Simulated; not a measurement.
# Geometry relaxation, with input and output: C2H5B

- system: C2H5B
- method: PBE0/def2-SVP, RKS

Figures and captions count atoms from 1; the log counts them from 0 in places.

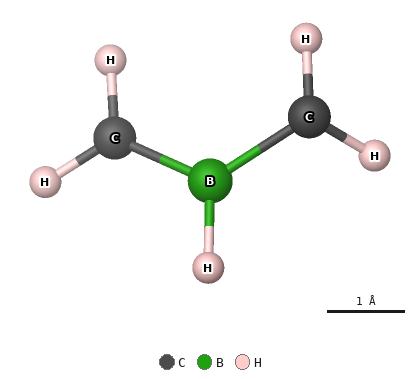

Fig. 1: The structure as given in the input (ball-and-stick view, seen at a tilt). Bond lengths as drawn: B–C 1.53 to 1.56 Å, B–H 1.20 Å and C–H 1.09 to 1.10 Å.

**Results in brief**

- outcome: converged
- total energy: −103.792527 hartree
- basis functions: 67
- largest force: 0.011 eV/Å
- SCF solution under orbital rotations: stable
- dipole moment: 0.29 D
- hardware: 1 thread of Arm Neoverse V1, 24 GiB of memory available, shared host
- wall time: 30 s
- peak memory: 0.12 GiB

**The input**
```yaml
crystal:
  periodic: [false, false, false]
  atoms:
    - {symbol: C, position_ang: [-0.840100, 0.743300, -1.023500]}
    - {symbol: B, position_ang: [0.191800, 0.540800, 0.089100]}
    - {symbol: C, position_ang: [0.525000, -0.860100, 0.691800]}
    - {symbol: H, position_ang: [-1.406600, -0.078400, -1.457800]}
    - {symbol: H, position_ang: [-1.074500, 1.714900, -1.450600]}
    - {symbol: H, position_ang: [0.769100, 1.506600, 0.513000]}
    - {symbol: H, position_ang: [-0.036500, -1.695300, 0.267500]}
    - {symbol: H, position_ang: [0.364200, -0.849200, 1.777100]}
basis:
  gaussian: {orbitals: def2-SVP}
hamiltonian: {xc: {name: PBE0}}
relax: {}
```

Launched with:
```bash
dft run run.yaml --threads 1 --pin off --max-ram 3480MiB --events-out events.jsonl --progress --plain --runs-dir runs
```

**Log**
```
The last accepted step is kept in runs//last_step.txt (removed where the run ends without a failure and the disk answers)
Functional definition: PBE0
  name "PBE0"
  parameter a = 0.25
  parameter kappa = 0.804
  parameter beta = 0.06672455060314922
  exchange = (1 - a)*pbe_x(kappa = kappa, mu = beta*pi^2/3) + a*exact_x
  correlation = pbe_c(beta = beta)
771 factors; integrals over basis functions are off by at most 4.4e-4 eV
mean field evaluation 1: about -2818.9322 eV, gradient 3.3e1 eV
mean field evaluation 2: about -2819.2715 eV, gradient 3.1e1 eV
mean field evaluation 4: about -2822.0863 eV, gradient 1.7e0 eV
mean field evaluation 8: about -2822.0947 eV, gradient 1.7e-1 eV
mean field evaluation 16: about -2822.0948 eV, gradient 5.8e-6 eV
mean field -2822.09475033 eV, -103.7100691902 hartree, gradient 5.8e-6 eV, S^2 0.000000; 0 other end points of the search recorded, 0 dependent functions left out
the calculation of the forces begins
reference -2822.09477376 eV, -103.7100700510 hartree; 11, 11 occupied and 56, 56 virtual orbitals, 771 factors
relax step   1: F+E_penalty+E_count = -2822.09475033 eV  Δ(F+E_penalty+E_count) = +0.000e0 eV  max|allowed force component| = 3.928e0 eV/Å  Δτ_max = 0.0000 Å  (26 SCF iters, accepted)
these checks for a lower state are left out or cut short: starts, cluster_reference, orbital_swaps, neighbouring_geometries, increment
771 factors; integrals over basis functions are off by at most 6.5e-4 eV
mean field -2822.90892336 eV, -103.7399894970 hartree, gradient 1.4e-5 eV, S^2 0.000000; 0 other end points of the search recorded, 0 dependent functions left out
[... from here on the field's lines of each further geometry are left out, up to the last ...]
relax step   2: F+E_penalty+E_count = -2822.90892336 eV  Δ(F+E_penalty+E_count) = -8.142e-1 eV  max|allowed force component| = 1.277e0 eV/Å  Δτ_max = 0.1992 Å  (30 SCF iters, accepted)
relax step   3: F+E_penalty+E_count = -2823.11026090 eV  Δ(F+E_penalty+E_count) = -2.013e-1 eV  max|allowed force component| = 4.942e-1 eV/Å  Δτ_max = 0.2000 Å  (29 SCF iters, accepted)
relax step   4: F+E_penalty+E_count = -2823.16095956 eV  Δ(F+E_penalty+E_count) = -5.070e-2 eV  max|allowed force component| = 3.454e-1 eV/Å  Δτ_max = 0.0827 Å  (28 SCF iters, accepted)
relax step   5: F+E_penalty+E_count = -2823.21297869 eV  Δ(F+E_penalty+E_count) = -5.202e-2 eV  max|allowed force component| = 3.487e-1 eV/Å  Δτ_max = 0.1285 Å  (28 SCF iters, accepted)
relax step   6: F+E_penalty+E_count = -2823.29555050 eV  Δ(F+E_penalty+E_count) = -8.257e-2 eV  max|allowed force component| = 5.377e-1 eV/Å  Δτ_max = 0.1972 Å  (29 SCF iters, accepted)
relax step   7: F+E_penalty+E_count = -2823.43114606 eV  Δ(F+E_penalty+E_count) = -1.356e-1 eV  max|allowed force component| = 7.053e-1 eV/Å  Δτ_max = 0.1918 Å  (27 SCF iters, accepted)
relax step   8: F+E_penalty+E_count = -2823.66113735 eV  Δ(F+E_penalty+E_count) = -2.300e-1 eV  max|allowed force component| = 9.754e-1 eV/Å  Δτ_max = 0.1950 Å  (26 SCF iters, accepted)
relax step   9: F+E_penalty+E_count = -2823.97737409 eV  Δ(F+E_penalty+E_count) = -3.162e-1 eV  max|allowed force component| = 1.072e0 eV/Å  Δτ_max = 0.1951 Å  (27 SCF iters, accepted)
relax step  10: F+E_penalty+E_count = -2824.14731673 eV  Δ(F+E_penalty+E_count) = -1.699e-1 eV  max|allowed force component| = 1.296e0 eV/Å  Δτ_max = 0.1951 Å  (31 SCF iters, accepted)
relax step  11: F+E_penalty+E_count = -2824.30258409 eV  Δ(F+E_penalty+E_count) = -1.553e-1 eV  max|allowed force component| = 6.101e-1 eV/Å  Δτ_max = 0.2000 Å  (26 SCF iters, accepted)
relax step  12: F+E_penalty+E_count = -2824.28423808 eV  Δ(F+E_penalty+E_count) = +1.835e-2 eV  max|allowed force component| = 6.434e-1 eV/Å  Δτ_max = 0.1998 Å  (27 SCF iters, rejected (line search))
relax step  13: F+E_penalty+E_count = -2824.33665611 eV  Δ(F+E_penalty+E_count) = -3.407e-2 eV  max|allowed force component| = 1.258e-1 eV/Å  Δτ_max = 0.0973 Å  (26 SCF iters, accepted)
relax step  14: F+E_penalty+E_count = -2824.33834074 eV  Δ(F+E_penalty+E_count) = -1.685e-3 eV  max|allowed force component| = 6.687e-2 eV/Å  Δτ_max = 0.0203 Å  (27 SCF iters, accepted)
the calculation of the forces begins
reference -2824.33854730 eV, -103.7925272079 hartree; 11, 11 occupied and 56, 56 virtual orbitals, 771 factors
relax step  15: F+E_penalty+E_count = -2824.33852332 eV  Δ(F+E_penalty+E_count) = -1.826e-4 eV  max|allowed force component| = 8.219e-3 eV/Å  Δτ_max = 0.0031 Å  (21 SCF iters, accepted)
771 factors; integrals over basis functions are off by at most 5.1e-4 eV
mean field evaluation 128: about -2824.3385 eV, gradient 2.2e-5 eV
```

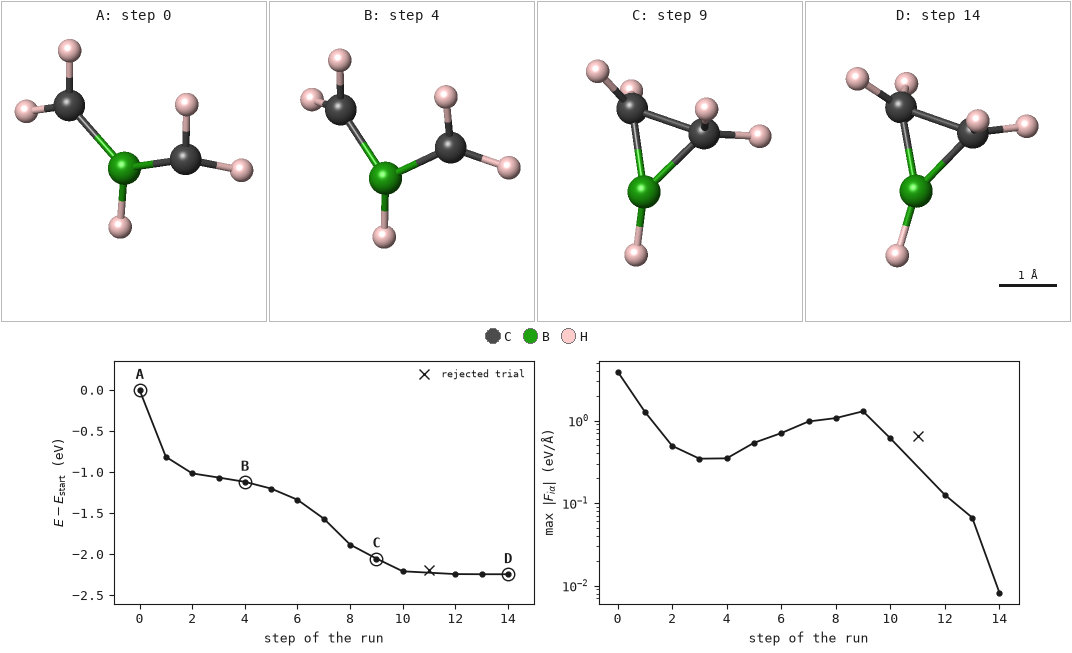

Fig. 2: Frames of the relaxation (ball-and-stick view, seen at a tilt) above the curves, on which the letters mark them (the first geometry is step 0 here and step 1 in the log).

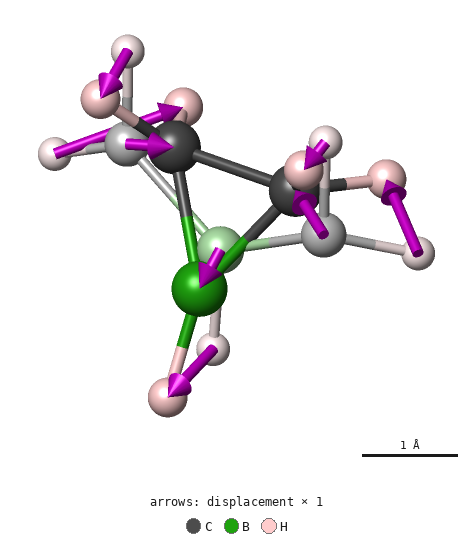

Fig. 3: Start (faint) and end (solid) with the displacements as pink arrows, at true length (ball-and-stick view, seen at a tilt). The two geometries are laid on each other by the best rigid fit. The atom that moves furthest after the best rigid fit is H5 (1.44 Å). Largest moves by element: H 1.44 Å, C 0.77 Å, B 0.47 Å. Among the contacts that change: C1–C3 2.716 → 1.537 Å, B2–C3 1.561 → 1.531 Å, C1–H4 1.088 → 1.097 Å, B2–H6 1.202 → 1.198 Å. New bonds form: C1–C3 (2.72 → 1.54 Å). Among the angles that change: C1–B2–C3 122.9° → 60.3°, C1–B2–H6 118.3° → 149.9°, C3–B2–H6 118.8° → 149.9°. After 14 geometry steps the energy has fallen by 2.244 eV. Largest force component: 3.9 eV/Å at the start, 0.0082 eV/Å at the end. The line search rejected the trial step at point 11 (counted from 0) and went back. (Atoms are counted from 1 in the order of the input.)

```
mean field -2824.33852332 eV, -103.7925263265 hartree, gradient 1.0e-5 eV, S^2 0.000000; 1 other end points of the search recorded, 0 dependent functions left out
the calculation of the forces begins
reference -2824.33854730 eV, -103.7925272079 hartree; 11, 11 occupied and 56, 56 virtual orbitals, 771 factors
Total energy: -2824.33854730 eV, -103.7925272079 hartree
Atom 0 at    -0.745019     0.382073    -0.636543 Å, force     0.000779     0.006826    -0.008219 eV/Å
Atom 1 at     0.599160     0.751721    -0.004246 Å, force     0.003318     0.003718     0.001222 eV/Å
Atom 2 at    -0.127265    -0.518931     0.444089 Å, force     0.006634    -0.000142     0.008052 eV/Å
Atom 3 at    -0.773341     0.006668    -1.666926 Å, force    -0.002659    -0.003049     0.004277 eV/Å
Atom 4 at    -1.644120     0.956239    -0.380871 Å, force     0.003498    -0.006309     0.002466 eV/Å
Atom 5 at     1.535522     1.494025     0.079498 Å, force    -0.003015    -0.002764    -0.000807 eV/Å
Atom 6 at     0.256181    -1.501359     0.142245 Å, force    -0.004811     0.003290    -0.002576 eV/Å
Atom 7 at    -0.608719    -0.547836     1.429354 Å, force    -0.003745    -0.001569    -0.004414 eV/Å
Dipole moment:    -0.046764    -0.037151    -0.004225 e Å
```

**Trajectory as extended XYZ (Å, eV, eV/Å), 15 frames, from step=1 to step=15**
```
8
Properties=species:S:1:pos:R:3:forces:R:3 step=1 energy=-2822.09475
C    -0.8401    0.7433   -1.0235    1.4133  -0.9008   0.4920
B     0.1918    0.5408    0.0891    1.0667  -0.8603  -0.6256
C     0.5250   -0.8601    0.6918   -3.9278   2.3797  -0.3047
H    -1.4066   -0.0784   -1.4578   -0.1660  -0.2646  -0.1837
H    -1.0745    1.7149   -1.4506   -0.4471   0.4214   0.3027
H     0.7691    1.5066    0.5130   -0.0425   0.3171   0.2896
H    -0.0365   -1.6953    0.2675    0.6042  -0.7082  -0.3812
H     0.3642   -0.8492    1.7771    1.4994  -0.3842   0.4109
8
Properties=species:S:1:pos:R:3:forces:R:3 step=2 energy=-2822.90892
C    -0.7634    0.7247   -1.0834    0.0759  -0.0792   0.6110
B     0.2422    0.5670    0.0321    0.2223  -0.7898   0.0260
C     0.3334   -0.8074    0.7044   -1.2771   0.8642   0.5100
H    -1.3963   -0.0913   -1.4590    0.2423  -0.0872  -0.1895
H    -1.1226    1.7229   -1.4015    0.0730  -0.2755   0.1251
H     0.7657    1.5351    0.5351    0.0418   0.0592   0.0159
H    -0.0368   -1.7540    0.2469    0.3085   0.4214   0.1730
H     0.4702   -0.8742    1.8321    0.3133  -0.1132  -1.2714
8
Properties=species:S:1:pos:R:3:forces:R:3 step=3 energy=-2823.11026
C    -0.7593    0.7126   -1.0358    0.0523  -0.2848   0.3659
B     0.2607    0.6051    0.0600    0.1640  -0.3714  -0.1180
C     0.2477   -0.7559    0.7122   -0.3246   0.4942  -0.0814
H    -1.2200   -0.1830   -1.4811    0.0284   0.1086  -0.0252
H    -1.2294    1.6611   -1.3520    0.0990  -0.2054   0.0494
H     0.8533    1.5463    0.5162   -0.0139   0.2086   0.1640
H    -0.1663   -1.6423    0.2064    0.0012   0.0617   0.1066
H     0.5057   -0.9213    1.7806   -0.0065  -0.0116  -0.4614
8
Properties=species:S:1:pos:R:3:forces:R:3 step=4 energy=-2823.16096
C    -0.7436    0.6873   -1.0109    0.1069  -0.1459   0.3041
B     0.3130    0.6244    0.0510    0.0184  -0.2943  -0.1433
C     0.2255   -0.7319    0.6916   -0.0789   0.3454  -0.0467
H    -1.1738   -0.2117   -1.4719    0.0533  -0.0348   0.0155
H    -1.2715    1.6055   -1.3077    0.0230   0.0095   0.0507
H     0.8889    1.5774    0.5203   -0.0459   0.0350   0.0461
H    -0.2142   -1.5998    0.1814   -0.0026   0.0369  -0.0069
H     0.4681   -0.9285    1.7528   -0.0741   0.0481  -0.2194
8
Properties=species:S:1:pos:R:3:forces:R:3 step=5 energy=-2823.21298
C    -0.7297    0.6646   -0.9768    0.1142  -0.3487   0.1300
B     0.3833    0.6266    0.0144    0.1360   0.0918   0.0294
C     0.2084   -0.7030    0.6678   -0.1567   0.0626  -0.3106
H    -1.1168   -0.2429   -1.4568    0.0116  -0.0290   0.0048
H    -1.3314    1.5520   -1.2073   -0.0571   0.1046   0.1017
H     0.9401    1.5850    0.4934    0.0107   0.0213   0.0117
H    -0.2112   -1.5640    0.1312    0.0058   0.0081   0.0033
H     0.3498   -0.8957    1.7407   -0.0645   0.0893   0.0296
8
Properties=species:S:1:pos:R:3:forces:R:3 step=6 energy=-2823.29555
C    -0.6945    0.6218   -0.9336   -0.3889  -0.0658   0.2048
B     0.4908    0.6514   -0.0195   -0.0641   0.1709   0.0481
C     0.1835   -0.6616    0.6212   -0.2650   0.0916  -0.2661
H    -1.0310   -0.3019   -1.4340    0.1208   0.2222   0.0398
H    -1.4331    1.4564   -1.0680    0.5377  -0.4555   0.2637
H     1.0288    1.6217    0.4725   -0.0050  -0.1750  -0.1145
H    -0.2428   -1.5004    0.0602    0.1675  -0.0870  -0.0500
H     0.1906   -0.8649    1.7077   -0.1031   0.2986  -0.1258
8
Properties=species:S:1:pos:R:3:forces:R:3 step=7 energy=-2823.43115
C    -0.6886    0.5809   -0.8751   -0.0067  -0.2158   0.4771
B     0.5816    0.6593   -0.0642   -0.6120   0.1801   0.3076
C     0.1348   -0.6213    0.5825   -0.3210   0.1251  -0.4378
H    -0.9809   -0.3163   -1.4383    0.0598   0.1807   0.0079
H    -1.4874    1.3744   -0.9186    0.7053  -0.5232   0.3023
H     1.1051    1.6364    0.4374    0.0345  -0.2728  -0.2122
H    -0.1872   -1.4983    0.0012    0.1858   0.1017   0.1491
H     0.0150   -0.7924    1.6817   -0.0458   0.4242  -0.5940
8
Properties=species:S:1:pos:R:3:forces:R:3 step=8 energy=-2823.66114
C    -0.6813    0.5213   -0.8008    0.3549  -0.5577   0.6597
B     0.6495    0.6797   -0.0865   -0.9754  -0.0604   0.3170
C     0.0654   -0.5739    0.5246   -0.3268   0.2344  -0.7146
H    -0.9289   -0.3439   -1.4337    0.0261   0.4532  -0.0493
H    -1.5040    1.2777   -0.7610    0.5392  -0.4007   0.2103
H     1.1801    1.6505    0.4074    0.1192  -0.2305  -0.2327
H    -0.1443   -1.4879   -0.0589    0.2761   0.2305   0.4407
H    -0.1440   -0.7010    1.6154   -0.0132   0.3313  -0.6311
8
Properties=species:S:1:pos:R:3:forces:R:3 step=9 energy=-2823.97737
C    -0.6957    0.4307   -0.6906    0.3937  -0.5078  -0.2521
B     0.6906    0.6922   -0.1015   -1.0723  -0.0128   0.4616
C    -0.0340   -0.5244    0.4587   -0.0223  -0.2453  -0.4828
H    -0.8795   -0.3085   -1.4967    0.0069   0.7062   0.1816
H    -1.5008    1.1824   -0.6010    0.1725  -0.2319   0.1975
H     1.2569    1.6493    0.3625    0.3062  -0.1878  -0.3123
H    -0.0575   -1.5030   -0.0601    0.2610   0.3255   0.5877
H    -0.2876   -0.5961    1.5353   -0.0458   0.1539  -0.3812
8
Properties=species:S:1:pos:R:3:forces:R:3 step=10 energy=-2824.14732
C    -0.7163    0.3833   -0.6486   -0.3666  -0.0788  -1.2670
B     0.6772    0.6989   -0.0914   -0.6391   0.4632   0.7329
C    -0.1092   -0.5098    0.4301    0.6404  -1.2962  -0.0530
H    -0.8322   -0.1888   -1.6156   -0.0326   0.7368   0.8351
H    -1.5538    1.0831   -0.4417    0.3362  -0.2735  -0.1612
H     1.3806    1.6175    0.2719    0.1410  -0.3980  -0.4080
H     0.0918   -1.5403    0.0195   -0.1229   0.8455   0.5912
H    -0.4458   -0.5214    1.4824    0.0437   0.0010  -0.2699
8
Properties=species:S:1:pos:R:3:forces:R:3 step=11 energy=-2824.30258
C    -0.7450    0.3878   -0.6532    0.3407  -0.3249   0.4404
B     0.5920    0.7494   -0.0021    0.0650  -0.2888  -0.3155
C    -0.1041   -0.5357    0.4425   -0.5168   0.6101  -0.1071
H    -0.8191   -0.0552   -1.6484    0.0977   0.0538  -0.1670
H    -1.6009    1.0366   -0.4311   -0.1233  -0.1573   0.1739
H     1.4864    1.5222    0.1316    0.1352   0.1768   0.0613
H     0.2323   -1.5248    0.1228    0.0479  -0.0427  -0.1225
H    -0.5492   -0.5577    1.4446   -0.0464  -0.0270   0.0364
8
Properties=species:S:1:pos:R:3:forces:R:3 step=12 energy=-2824.28424 accepted=F
C    -0.7498    0.3735   -0.6469   -0.2630   0.4088  -0.0342
B     0.6042    0.7732   -0.0483   -0.0713  -0.2186   0.6434
C    -0.1321   -0.4931    0.4346    0.5314  -0.3448  -0.1702
H    -0.7701    0.0258   -1.6861   -0.0610  -0.1623   0.0108
H    -1.6800    0.8710   -0.3521    0.0312   0.2971  -0.2179
H     1.5792    1.4564    0.1362   -0.1885   0.0199  -0.2939
H     0.2333   -1.4840    0.1396    0.0955  -0.0403   0.1019
H    -0.5924   -0.5002    1.4296   -0.0743   0.0401  -0.0399
8
Properties=species:S:1:pos:R:3:forces:R:3 step=13 energy=-2824.33666
C    -0.7446    0.3772   -0.6383   -0.0851   0.1258  -0.0804
B     0.5988    0.7565   -0.0089    0.0811  -0.0761   0.0103
C    -0.1229   -0.5195    0.4378   -0.0204   0.0245   0.1249
H    -0.7836   -0.0087   -1.6652    0.0093   0.0415   0.0195
H    -1.6390    0.9629   -0.3804    0.0546  -0.0783  -0.0236
H     1.5356    1.4994    0.0987   -0.0749  -0.0184  -0.0337
H     0.2487   -1.5063    0.1368    0.0167   0.0093  -0.0028
H    -0.6005   -0.5390    1.4261    0.0187  -0.0283  -0.0141
8
Properties=species:S:1:pos:R:3:forces:R:3 step=14 energy=-2824.33834
C    -0.7439    0.3830   -0.6362   -0.0409  -0.0193  -0.0199
B     0.5982    0.7510   -0.0045    0.0669   0.0498   0.0089
C    -0.1260   -0.5181    0.4440   -0.0277  -0.0350   0.0132
H    -0.7717    0.0049   -1.6651   -0.0095   0.0024  -0.0144
H    -1.6430    0.9554   -0.3793   -0.0112   0.0061  -0.0044
H     1.5332    1.4931    0.0796    0.0198   0.0149   0.0013
H     0.2546   -1.5005    0.1400    0.0040  -0.0099   0.0047
H    -0.6090   -0.5461    1.4281   -0.0014  -0.0090   0.0106
8
Properties=species:S:1:pos:R:3:forces:R:3 step=15 energy=-2824.33852
C    -0.7450    0.3821   -0.6365    0.0008   0.0068  -0.0082
B     0.5992    0.7517   -0.0042    0.0033   0.0037   0.0012
C    -0.1273   -0.5189    0.4441    0.0066  -0.0001   0.0081
H    -0.7733    0.0067   -1.6669   -0.0027  -0.0030   0.0043
H    -1.6441    0.9562   -0.3809    0.0035  -0.0063   0.0025
H     1.5355    1.4940    0.0795   -0.0030  -0.0028  -0.0008
H     0.2562   -1.5014    0.1422   -0.0048   0.0033  -0.0026
H    -0.6087   -0.5478    1.4294   -0.0037  -0.0016  -0.0044
```

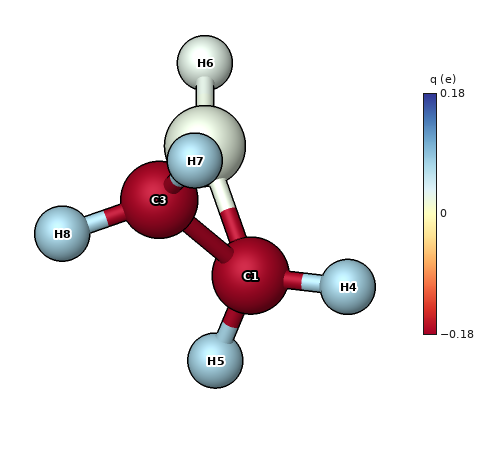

Fig. 4: Mulliken charges, as the colour of each atom (ball-and-stick view, seen at a tilt; atoms are numbered from 1 in the order of the input). By element: C −0.17, B +0.02 and H +0.03 to +0.07 e.
